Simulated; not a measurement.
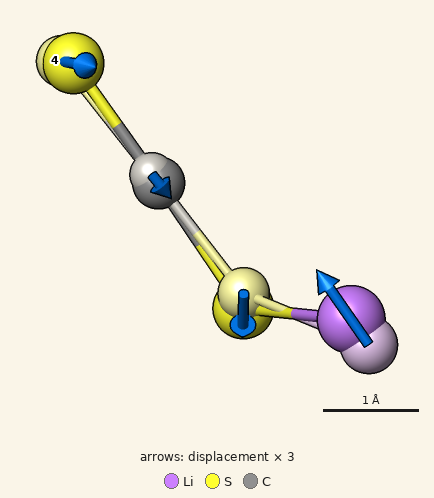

This is a relaxation of LiCS2 (charge +1) (coarse preliminary run). The starting structure is drawn faded, the final one solid; blue arrows show the displacements, 3 times their true length. The two geometries are superimposed by the best rigid fit.

A ball-and-stick model, seen from a free direction.

All numbers below come from RKS PBE-D4/def2-SVP. Settings: force threshold 0.03 eV/Å; at most 250 steps.

**Describe the change and its energy.**

The largest move after the best rigid fit is that of the Li atom, 0.33 Å. By element the largest moves are Li 0.33 Å, S 0.27 Å, C 0.12 Å. Near-neighbour distances that change, for instance: Li–S 2.362 → 2.417 Å, C–S 1.580 → 1.601 Å, C–S 1.535 → 1.548 Å. Bond angles that change, for instance: Li–S–C 122.4° → 102.2°, S–C–S 173.4° → 176.1°. After 5 geometry steps the energy has fallen by 6.51 kJ/mol. Largest force component: 0.6 eV/Å at the start, 0.0043 eV/Å at the end.

The run behind this (4 atoms in its input) took 4.6 s of wall time on 2 threads of Arm Neoverse V2. Launch command: `dft run in.yaml --threads 2 --pin off --events-out ev --progress --plain --max-ram 5222MiB`. The host was shared with other jobs. The program was a development build.
